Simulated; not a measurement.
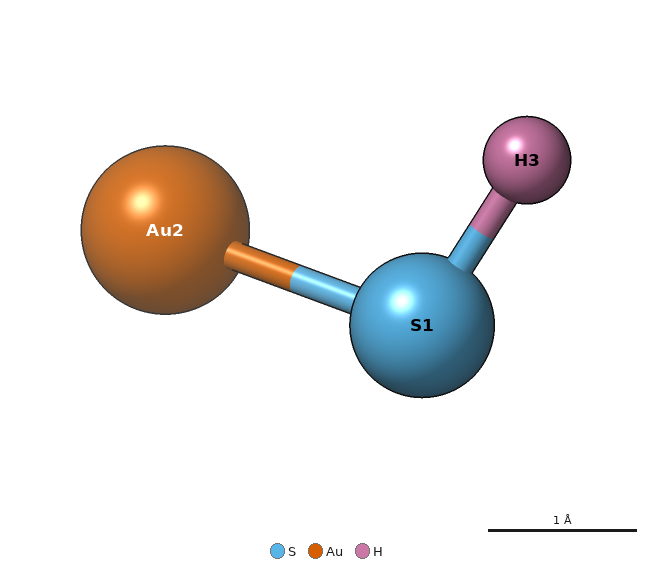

The picture comes from a calculation with the program.

Orthographic view. Atoms fade into the background with distance from the viewer. The species is neutral and a spin singlet. Geometry: atoms displaced at random (about 0.1 Å) from a stationary point of GFN2-xTB.

Give the geometry as a Z-matrix, atoms in numerical order, with these reference atoms: 2 to 1; 3 to 1, 2.

```
S  
Au   1   2.154
H    1   1.343   2   105.5
```

The CCSD(T)/def2-TZVPP run behind this (3 atoms in its input) took 27 s on 4 threads (processor not recorded). The program was a development build.
